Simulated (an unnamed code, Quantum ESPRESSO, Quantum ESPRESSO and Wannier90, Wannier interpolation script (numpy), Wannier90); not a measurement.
## free-standing square V monolayer, spacing 2.68 A: anomalous Hall and Nernst conductivities from Wannier functions

How large a transverse current does the Berry curvature of free-standing square V monolayer, spacing 2.68 A drive, and how does it follow the filling?

Main program and level: Quantum ESPRESSO and Wannier90; PBE, plane waves, spinors with spin–orbit coupling; Wannier interpolation.

## Step 1: The starting structure

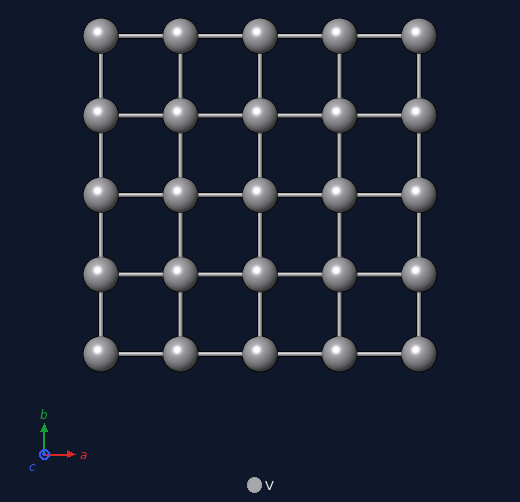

The cell as given, from above (vanadium grey). 4×4×1 cells are drawn. Some periodic images of atoms are drawn too.

The cell holds 1 atom: 1 V. Cell: a = 2.680 Å, b = 2.680 Å, c = 14.000 Å, α = 90.0°, β = 90.0°, γ = 90.0°. model lattice. Vacuum lies along c.

 

## Step 2: SCF on spinors

Without spin–orbit coupling the anomalous Hall conductivity of a collinear magnet vanishes, so the run uses two-component states. It also sets the energy scale for the windows of the Wannier step. With the coupling on, the direction of the moments lowers the symmetry and decides which components may be finite.

Starting order: parallel moments, majority spin along (0.00, 0.00, 1.00).

Contents of scf.in:

```
&control
  calculation = 'scf', prefix = 'w', outdir = './tmp', pseudo_dir = './pseudo'
/
&system
  ibrav = 0, nat = 1, ntyp = 1
  ecutwfc = 71
  occupations = 'smearing', smearing = 'fd', degauss = 0.003675
  nbnd = 29
  noncolin = .true., lspinorb = .true.
  starting_magnetization(1) = 0.173, angle1(1) = 0.0000, angle2(1) = 0.0000
/
&electrons
  conv_thr = 1e-09, mixing_beta = 0.4, mixing_mode = 'plain', electron_maxstep = 100
/
CELL_PARAMETERS angstrom
 2.68000000 0.00000000 0.00000000
 0.00000000 2.68000000 0.00000000
 0.00000000 0.00000000 14.00000000
ATOMIC_SPECIES
 V 1.0 V.upf
ATOMIC_POSITIONS crystal
 V 0.00000000 0.00000000 0.50000000
K_POINTS automatic
 8 8 1 0 0 0
```

Run with:

```console
> OMP_NUM_THREADS=1 mpirun -n 2 pw.x -nk 2 -in scf.in > scf.out
```

Log:

```text
[excerpt: banner, timings and solver notes left out]
Program PWSCF v.7.5 starts
     bravais-lattice index     =            0
     lattice parameter (alat)  =       5.0645  a.u.
     unit-cell volume          =     678.5693 (a.u.)^3
     number of atoms/cell      =            1
     number of atomic types    =            1
     number of electrons       =        13.00
     number of Kohn-Sham states=           29
     kinetic-energy cutoff     =      71.0000  Ry
     charge density cutoff     =     284.0000  Ry
     scf convergence threshold =      1.0E-09
     mixing beta               =       0.4000
     number of iterations used =            8  plain     mixing
     Exchange-correlation= PBE
                           (   1   4   3   4   0   0   0)
     Noncollinear calculation with spin-orbit
     celldm(1)=   5.064466  celldm(2)=   0.000000  celldm(3)=   0.000000
     celldm(4)=   0.000000  celldm(5)=   0.000000  celldm(6)=   0.000000
     crystal axes: (cart. coord. in units of alat)
               a(1) = (   1.000000   0.000000   0.000000 )
               a(2) = (   0.000000   1.000000   0.000000 )
               a(3) = (   0.000000   0.000000   5.223881 )
     reciprocal axes: (cart. coord. in units 2 pi/alat)
               b(1) = (  1.000000  0.000000  0.000000 )
               b(2) = (  0.000000  1.000000  0.000000 )
               b(3) = (  0.000000  0.000000  0.191429 )
     PseudoPot. # 1 for V  read from file:
     ./pseudo/V.upf
     Pseudo is Norm-conserving + core correction, Zval = 13.0
     Generated using ONCVPSP code by D. R. Hamann
     atomic species   valence    mass     pseudopotential
     V                13.00     1.00000     V ( 1.00)
     16 Sym. Ops., with inversion, found
   Cartesian axes
     site n.     atom                  positions (alat units)
         1        V      tau(   1) = (   0.0000000   0.0000000   2.6119403  )
     number of k points=    15  Fermi-Dirac smearing, width (Ry)=  0.0037
                       cart. coord. in units 2pi/alat
        k(    1) = (   0.0000000   0.0000000   0.0000000), wk =   0.0156250
        k(    2) = (   0.0000000   0.1250000   0.0000000), wk =   0.0625000
        k(    3) = (   0.0000000   0.2500000   0.0000000), wk =   0.0625000
        k(    4) = (   0.0000000   0.3750000   0.0000000), wk =   0.0625000
        k(    5) = (   0.0000000  -0.5000000   0.0000000), wk =   0.0312500
        k(    6) = (   0.1250000   0.1250000   0.0000000), wk =   0.0625000
        k(    7) = (   0.1250000   0.2500000   0.0000000), wk =   0.1250000
        k(    8) = (   0.1250000   0.3750000   0.0000000), wk =   0.1250000
[... cut ...]
          k = 0.2500-0.5000 0.0000 (  6872 PWs)   bands (ev):
   -66.2127 -63.6645 -40.5279 -40.2647 -39.8897 -38.0479 -37.5095 -37.2079
    -2.8811  -2.7235  -1.8013  -1.7445  -1.4995  -1.1814  -0.3636   0.7801
     1.0305   1.6362   2.1427   3.5564   3.7293   5.5634   5.9382   7.0620
     7.2205   8.0639   8.6113   8.9190   9.0839
          k = 0.3750 0.3750 0.0000 (  6858 PWs)   bands (ev):
   -66.2009 -63.6524 -40.5414 -40.2564 -39.9533 -38.0540 -37.5804 -37.1986
    -3.3742  -2.3590  -2.2632  -2.0690  -1.1856  -0.4900   0.0497   0.4393
     1.5916   1.7324   2.2873   3.2022   5.6673   6.0615   7.0664   7.9468
     8.0951   8.5909   9.4166   9.4647   9.7081
          k = 0.3750-0.5000 0.0000 (  6870 PWs)   bands (ev):
   -66.1926 -63.6437 -40.5701 -40.2506 -39.9793 -38.0830 -37.6060 -37.1918
    -3.5582  -2.4603  -2.4317  -2.0906  -1.0854  -0.0521   0.0169   0.4102
     1.8626   2.6969   3.5997   4.1079   5.1309   6.0918   7.3570   8.1623
     9.0102   9.0865   9.9108   9.9797  10.6067
          k =-0.5000-0.5000 0.0000 (  6916 PWs)   bands (ev):
   -66.1844 -63.6353 -40.5941 -40.2448 -40.0091 -38.1059 -37.6366 -37.1851
    -3.7968  -2.7079  -2.3210  -2.2975  -0.9814   0.1723   0.1924   0.7782
     1.9849   3.8156   4.3729   4.4723   6.0413   6.1414   8.9301   9.1208
     9.1474   9.2069   9.9036  10.0078  10.7777
     the Fermi energy is    -1.1785 ev
!    total energy              =    -147.40894674 Ry
     estimated scf accuracy    <          1.2E-10 Ry
     smearing contrib. (-TS)   =      -0.00060511 Ry
     internal energy E=F+TS    =    -147.40834163 Ry
     The total energy is F=E-TS. E is the sum of the following terms:
     one-electron contribution =    -349.32787771 Ry
     hartree contribution      =     172.36891282 Ry
     xc contribution           =     -22.84556965 Ry
     ewald contribution        =      52.39619291 Ry
     total magnetization       =     0.00     0.00     3.17 Bohr mag/cell
     absolute magnetization    =     3.17 Bohr mag/cell
     convergence has been achieved in  13 iterations
     XML data file, charge density, pseudopotentials, collected wavefunctions
     Called by init_run:
     Called by electrons:
     Called by c_bands:
     Called by *egterg:
     Called by h_psi:
                                        0.00s GPU  (     451 calls)
     General routines
     Parallel routines
=------------------------------------------------------------------------------=
   JOB DONE.
=------------------------------------------------------------------------------=
=------------------------------------------------------------------------------=
   JOB DONE.
=------------------------------------------------------------------------------=
```

Run time: 52 s. Hardware: 2 MPI ranks of Arm Neoverse V2, shared host; 1.7 min of CPU time.

This step gave:

```
Fermi energy           : -1.179 eV
magnetization          : 0, 0, 3.17 μB
absolute magnetization : 3.17 μB
```

Spin moment in the sphere by atom:

```
atom  x (μB)  y (μB)  z (μB)  size
  V1    0.00    0.00    2.44  2.44
```

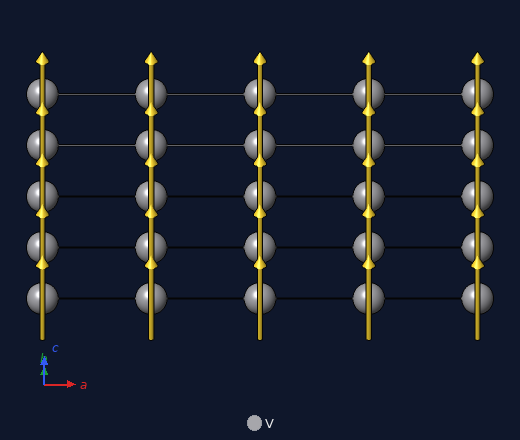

Spin moment in the sphere as arrows, the longest 2.44 μB. 4×4×1 cells are drawn. Some periodic images of atoms are drawn too.

The run ends ferromagnetic, in the typed pattern.

## Step 3: States along a path

A path that lies mostly off the mesh serves as the test of the interpolation.

Contents of bands.in:

```
&control
  calculation = 'bands', prefix = 'w', outdir = './tmp', pseudo_dir = './pseudo', verbosity = 'low'
/
&system
  ibrav = 0, nat = 1, ntyp = 1
  ecutwfc = 71
  occupations = 'smearing', smearing = 'fd', degauss = 0.003675
  nbnd = 29
  noncolin = .true., lspinorb = .true.
  starting_magnetization(1) = 0.173, angle1(1) = 0.0000, angle2(1) = 0.0000
/
&electrons
  conv_thr = 1e-09, mixing_beta = 0.4, mixing_mode = 'plain', electron_maxstep = 100, diago_full_acc = .true.
/
CELL_PARAMETERS angstrom
 2.68000000 0.00000000 0.00000000
 0.00000000 2.68000000 0.00000000
 0.00000000 0.00000000 14.00000000
ATOMIC_SPECIES
 V 1.0 V.upf
ATOMIC_POSITIONS crystal
 V 0.00000000 0.00000000 0.50000000
K_POINTS crystal_b
4
 0.00000000 0.00000000 0.00000000 10
 0.00000000 0.50000000 0.00000000 10
 0.50000000 0.50000000 0.00000000 10
 0.00000000 0.00000000 0.00000000 10
```

Run with:

```console
> OMP_NUM_THREADS=1 mpirun -n 2 pw.x -nk 2 -in bands.in > bands.out
```

Log:

```text
[excerpt: banner, timings and solver notes left out]
[banner, memory and clock lines left out]
     bravais-lattice index     =            0
     lattice parameter (alat)  =       5.0645  a.u.
     unit-cell volume          =     678.5693 (a.u.)^3
     number of atoms/cell      =            1
     number of atomic types    =            1
     number of electrons       =        13.00
     number of Kohn-Sham states=           29
     kinetic-energy cutoff     =      71.0000  Ry
     charge density cutoff     =     284.0000  Ry
     Exchange-correlation= PBE
[...]
-0.0986   0.0084   0.4528   2.0153   2.0952   2.1238   2.5540   3.0235
     3.5266   4.0941   4.2341   4.7664   7.0547
          k = 0.0000 0.0000 0.0000 (  6879 PWs)   bands (ev):
   -66.2997 -63.7547 -40.3282 -40.2121 -39.6023 -37.7219 -37.2787 -37.2233
    -5.9410  -4.6384  -3.7929  -2.6247  -1.3313  -1.0476  -0.5739  -0.5427
    -0.1587   0.0156   0.5233   2.0524   2.0822   2.1730   2.4556   2.9250
     3.4073   3.9561   4.1394   4.6767   6.9361
     XML data file, pseudopotentials, collected wavefunctions
                                        0.00s GPU  (     779 calls)
                                        0.00s GPU  (     779 calls)
```

Run time: 64 s. Hardware: 2 MPI ranks.

## Step 4: Non-self-consistent run

This interface needs every point of a uniform mesh, without symmetry, and many empty states for the outer window.

Contents of nscf.in:

```
&control
  calculation = 'nscf', prefix = 'w', outdir = './tmp', pseudo_dir = './pseudo', verbosity = 'low'
/
&system
  ibrav = 0, nat = 1, ntyp = 1
  ecutwfc = 71
  occupations = 'smearing', smearing = 'fd', degauss = 0.003675
  nbnd = 89
  noncolin = .true., lspinorb = .true.
  starting_magnetization(1) = 0.173, angle1(1) = 0.0000, angle2(1) = 0.0000
  nosym = .true., noinv = .true.
/
&electrons
  conv_thr = 1e-09, mixing_beta = 0.4, mixing_mode = 'plain', electron_maxstep = 100, diago_full_acc = .true.
/
CELL_PARAMETERS angstrom
 2.68000000 0.00000000 0.00000000
 0.00000000 2.68000000 0.00000000
 0.00000000 0.00000000 14.00000000
ATOMIC_SPECIES
 V 1.0 V.upf
ATOMIC_POSITIONS crystal
 V 0.00000000 0.00000000 0.50000000
K_POINTS crystal
25
 0.0000000000 0.0000000000 0.0000000000 0.04000000
 0.0000000000 0.2000000000 0.0000000000 0.04000000
 0.0000000000 0.4000000000 0.0000000000 0.04000000
 ... (the rest of the uniform mesh)
```

Run with:

```console
> OMP_NUM_THREADS=1 mpirun -n 2 pw.x -nk 2 -in nscf.in > nscf.out
```

Log:

```text
[excerpt: banner, timings and solver notes left out]
[banner, memory and clock lines left out]
     bravais-lattice index     =            0
     lattice parameter (alat)  =       5.0645  a.u.
     unit-cell volume          =     678.5693 (a.u.)^3
     number of atoms/cell      =            1
     number of atomic types    =            1
     number of electrons       =        13.00
     number of Kohn-Sham states=           89
     kinetic-energy cutoff     =      71.0000  Ry
     charge density cutoff     =     284.0000  Ry
[...]
20.5128  20.5547  21.1203  21.1391  21.1565  21.1593  21.3654  21.4125
    21.7811  21.8023  21.8802  22.3030  23.3205  24.5706  24.6046  24.6196
    25.8940  25.9057  25.9669  26.1447  26.6898  26.7365  26.8042  26.8130
    27.4762  27.4832  28.0807  28.2028  28.6760  29.0119  29.0385  29.0860
    29.6322
     the Fermi energy is    -1.2262 ev
     (compare with:    -1.1785 eV, computed in scf)
     XML data file, pseudopotentials, collected wavefunctions
                                        0.00s GPU  (     617 calls)
                                        0.00s GPU  (     617 calls)
```

Elapsed: 3.4 min, on 2 MPI ranks.

## Step 5: The interface to Wannier90

Overlaps between neighbouring points give spreads and the position operator; the spin matrices serve the spin current.

Contents of pw2wan.in:

```
&inputpp
  outdir = './tmp', prefix = 'w', seedname = 'w'
  write_mmn = .true., write_amn = .true., write_spn = .true., spn_formatted = .true.
/
```

Run with:

```console
> OMP_NUM_THREADS=1 mpirun -n 2 pw2wannier90.x -in pw2wan.in > pw2wannier90.out
```

Log:

```text
[excerpt: banner, timings and solver notes left out]
[banner, memory and clock lines left out]
     Reading nscf_save data
     ./tmp/w.save/
     IMPORTANT: XC functional enforced from input :
     Exchange-correlation= PBE
                           (   1   4   3   4   0   0   0)
     Any further DFT definition will be discarded
     Please, verify this is what you really want
     Reading collected, re-writing distributed wavefunctions
      Spin CASE ( non-collinear )
  Wannier mode is: standalone
  -----------------
  *** Reading nnkp
  -----------------
[...]
0.000000    0.000000    2.611940  1  1  1    1.000000
[... cut ...]
  *** Compute  A projections
  Number of local k points =       25
  AMN calculated
  ---------------
  *** Compute  M
  ---------------
  Number of local k points =       25
  MMN calculated
  ------------------
  *** Compute  Spin
  ------------------
  Number of local k points =       25
  SPIN calculated
  *** Orbital terms are not computed
  *** SHC terms are not computed
  ----------------
  *** Write bands
  ----------------
  *** Plot info is not printed
  *** Parity info is not printed
  ------------
  *** Stop pp
  ------------
     Internal routines:
     Internal routines:
```

It took 32 s on 2 MPI ranks; 63 s of CPU time.

## Step 6: Wannier90

The subspace is chosen for smoothness across the zone with the frozen states kept; with no localisation steps the functions are the projections of the trial orbitals on that subspace.

Contents of w.win:

```
num_wann = 18
num_bands = 81
exclude_bands = 1-8
dis_win_max = 26.22
dis_froz_max = 1.82
dis_num_iter = 100
dis_conv_tol = 1e-7
dis_mix_ratio = 0.8
num_iter = 0
conv_tol = 1e-6
conv_window = 4
num_print_cycles = 50
guiding_centres = true
spinors = true
spn_formatted = true
write_u_matrices = true
begin projections
f=0.000000,0.000000,0.500000:s;p;d
end projections
begin unit_cell_cart
ang
 2.68000000 0.00000000 0.00000000
 0.00000000 2.68000000 0.00000000
 0.00000000 0.00000000 14.00000000
end unit_cell_cart
begin atoms_frac
V 0.00000000 0.00000000 0.50000000
end atoms_frac
mp_grid = 5 5 1
begin kpoints
 0.0000000000 0.0000000000 0.0000000000
 0.0000000000 0.2000000000 0.0000000000
 0.0000000000 0.4000000000 0.0000000000
 ... (the rest of the uniform mesh)
end kpoints
```

Run with:

```console
> OMP_NUM_THREADS=1 mpirun -n 2 wannier90.x w > wannier90.out
```

Log:

```text
[excerpt: banners, tables of k-points and intermediate centres left out]
                                    SYSTEM
                                    ------
                              Lattice Vectors (Ang)
                    a_1     2.680000   0.000000   0.000000
                    a_2     0.000000   2.680000   0.000000
                    a_3     0.000000   0.000000  14.000000
                   Unit Cell Volume:     100.55360  (Ang^3)
                        Reciprocal-Space Vectors (Ang^-1)
                    b_1     2.344472   0.000000   0.000000
                    b_2     0.000000   2.344472   0.000000
                    b_3     0.000000   0.000000   0.448799
 *----------------------------------------------------------------------------*
 |   Site       Fractional Coordinate          Cartesian Coordinate (Ang)     |
 +----------------------------------------------------------------------------+
 | v    1   0.00000   0.00000   0.50000   |    0.00000   0.00000   7.00000    |
 *----------------------------------------------------------------------------*
                                ------------
                                K-POINT GRID
                                ------------
             Grid size =  5 x  5 x  1      Total points =   25
 *---------------------------------- MAIN ------------------------------------*
 |  Number of Wannier Functions               :                18             |
 |  Number of Objective Wannier Functions     :                18             |
 |  Number of input Bloch states              :                81             |
 |  Output verbosity (1=low, 5=high)          :                 1             |
[... cut ...]
 |  Iter     Omega_I(i-1)      Omega_I(i)      Delta (frac.)           |<-- DIS
 +---------------------------------------------------------------------+<-- DIS
[... further iterations ...]
             <<<      Delta < 1.000E-07  over  3 iterations     >>>
             <<< Disentanglement convergence criteria satisfied >>>
        Final Omega_I    18.36078975 (Ang^2)
 +----------------------------------------------------------------------------+
 Writing checkpoint file w.chk... done
 *------------------------------- WANNIERISE ---------------------------------*
[... further iterations ...]
 | Iter  Delta Spread     RMS Gradient      Spread (Ang^2)            |<-- CONV
 +--------------------------------------------------------------------+<-- CONV
 Initial State
      0     0.296E+02     0.0000000000       29.5708194552             <-- CONV
 Final State
  WF centre and spread    1  (  0.000000, -0.000000,  7.000000 )     2.27791999
  WF centre and spread    2  ( -0.000000,  0.000000,  7.000000 )     2.32056720
  WF centre and spread    3  ( -0.000000, -0.000000,  7.000000 )     3.28045879
  WF centre and spread    4  (  0.000000,  0.000000,  7.000000 )     2.74697251
  WF centre and spread    5  (  0.000000, -0.000000,  7.000000 )     2.61412215
  WF centre and spread    6  ( -0.000000, -0.000000,  7.000000 )     2.67745895
  WF centre and spread    7  ( -0.000000,  0.000000,  7.000000 )     2.61412215
  WF centre and spread    8  ( -0.000000,  0.000000,  7.000000 )     2.67745895
  WF centre and spread    9  (  0.000000, -0.000000,  7.000000 )     0.81036700
  WF centre and spread   10  (  0.000000,  0.000000,  7.000000 )     1.04016385
  WF centre and spread   11  ( -0.000000,  0.000000,  7.000000 )     0.82356639
  WF centre and spread   12  ( -0.000000,  0.000000,  7.000000 )     0.98214440
  WF centre and spread   13  ( -0.000000, -0.000000,  7.000000 )     0.82356639
  WF centre and spread   14  (  0.000000,  0.000000,  7.000000 )     0.98214440
  WF centre and spread   15  (  0.000000,  0.000000,  7.000000 )     0.65225610
  WF centre and spread   16  ( -0.000000,  0.000000,  7.000000 )     0.66250072
  WF centre and spread   17  (  0.000000, -0.000000,  7.000000 )     0.75790132
  WF centre and spread   18  ( -0.000000, -0.000000,  7.000000 )     0.82712820
  Sum of centres and spreads ( -0.000000,  0.000000,126.000000 )    29.57081946
         Spreads (Ang^2)       Omega I      =    18.360789750
        ================       Omega D      =     0.000058610
                               Omega OD     =    11.209971095
    Final Spread (Ang^2)       Omega Total  =    29.570819455
 Writing checkpoint file w.chk... done
 *---------------------------------------------------------------------------*
 |                               PLOTTING                                    |
 *---------------------------------------------------------------------------*
 All done: wannier90 exiting
```

Hardware: 2 MPI ranks.

Numbers from this step:

```
gauge-invariant spread : 18.36 Å²
diagonal spread        : 5.86e-5 Å²
off-diagonal spread    : 11.21 Å²
total spread           : 29.57 Å²
```

(Part 1 of 2 ends here.)

[Logs and program files are shortened in this print: banners, set-up blocks, solver, clock and traceback lines can be left out without a mark of their own.]

[Logs are printed without paths, hosts, clocks, repeated set-up lines and the standing remarks that a program may print on its own settings, such as how far it seeks lower states.]

[Hosts, paths, dates, database ids (printed as entryN), source tags and the programs' standing remarks are cut or masked in the printed files.]

[Where a cell is said to come from a database of computed structures, the database is the Materials Project.]

[Lattice constants of own cells that a recipe calls measured were typed without a cited source.]
